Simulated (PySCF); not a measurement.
**C₄H₁₁BSSi: density, localisation and related maps**

| atom | x (Å) | y (Å) | z (Å) |
| --- | --- | --- | --- |
| C | -1.2562 | 1.8876 | -0.4508 |
| C | -1.5201 | 0.5944 | -0.3689 |
| C | -1.0962 | -0.4470 | -1.3490 |
| B | -0.2669 | -1.6737 | -0.7152 |
| C | 0.2912 | -1.6228 | 0.7417 |
| S | 1.7514 | -1.3395 | -0.3484 |
| Si | 2.1074 | 0.8063 | -0.2678 |
| H | -0.7080 | 2.3078 | -1.2791 |
| H | -1.5954 | 2.5900 | 0.2930 |
| H | -2.0992 | 0.2196 | 0.4675 |
| H | -0.5596 | 0.0229 | -2.1779 |
| H | -2.0041 | -0.8785 | -1.7833 |
| H | -0.3107 | -2.7173 | -1.2544 |
| H | 0.4721 | -2.5281 | 1.3103 |
| H | 0.1354 | -0.7739 | 1.3974 |
| H | 3.5593 | 0.8508 | -0.1495 |
| H | 1.4299 | 1.3138 | 0.9143 |
| H | 1.6610 | 1.3939 | -1.5210 |

Geometry: GFN2-xTB.

The calculation used PBE0/pcSseg-1, SCF density, gas phase, non-relativistic (PySCF).

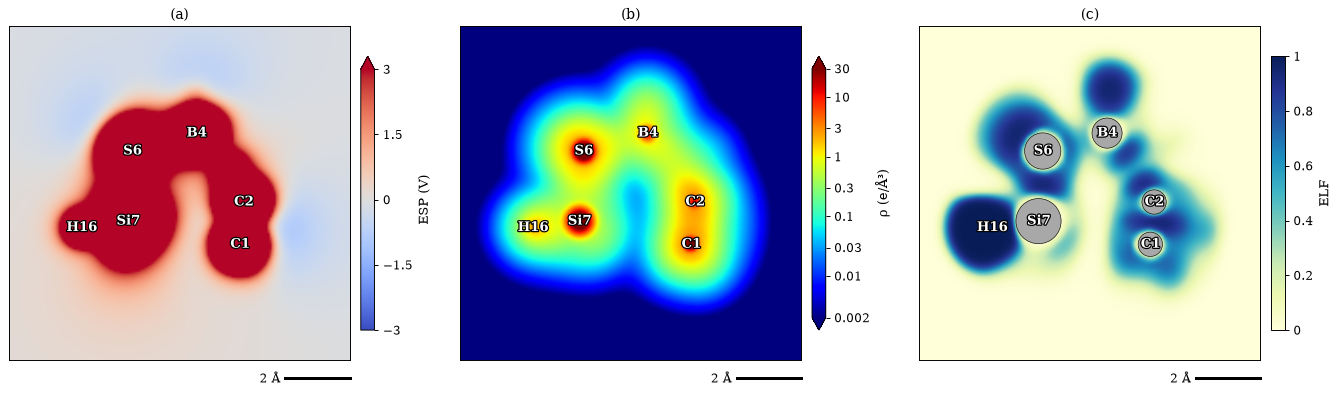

Figure 1. (a) electrostatic potential; (b) electron density; (c) electron localisation function on the plane of atoms S6, Si7 and H16. Grey discs cover the atomic cores in the ELF map.

### What does the map show?

- Atoms in the plane: C, B, S, Si and H.
- C–C (1.32 Å): ρ is about 2.3 e/Å³ halfway; the ELF peaks at about 0.95 between the atoms; a multiple bond.
- B–S (2.08 Å): ρ at the midpoint is about 0.68 e/Å³, with its minimum of 0.54 e/Å³ about 0.7 Å from B; the ELF peaks at about 0.75 between the atoms; a covalent bond.
- Si–S (2.18 Å): ρ is about 0.8 e/Å³ halfway; the ELF peaks at about 0.95 between the atoms; localised, covalent bonding.
- The ELF also peaks beside S6, away from the bonds: lone-pair regions.
- In this plane, outside the dense part of the molecule, the potential is most negative (−0.9 V) near C1.

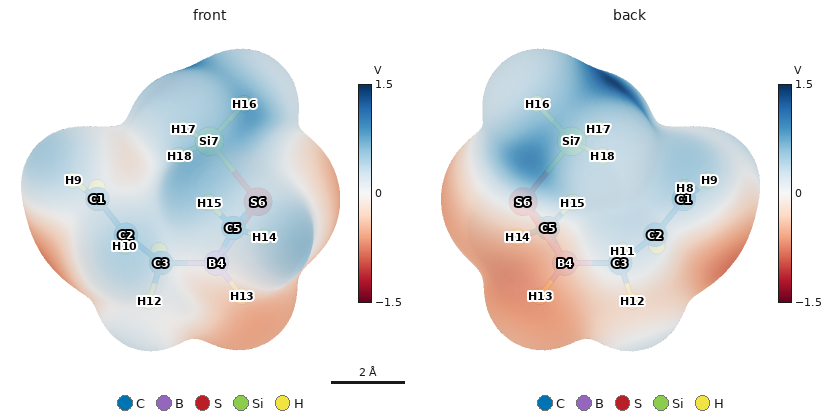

Figure 2. The electrostatic potential painted on the density surface at 0.001 e/bohr³, seen from the front and from behind; the colour scale runs from red (negative) to blue (positive).

### Describe the electrostatic potential map.

The most negative region (about −0.7 V) lies over C1, C2 and H13, the most positive (about +1.4 V) over Si7.

The PBE0/pcSseg-1 NMR shielding run behind this (18 atoms in its input) needed 42 s (wall time) on one thread of Arm Neoverse V1, with a peak memory of 0.9 GiB. The host was shared with other jobs.
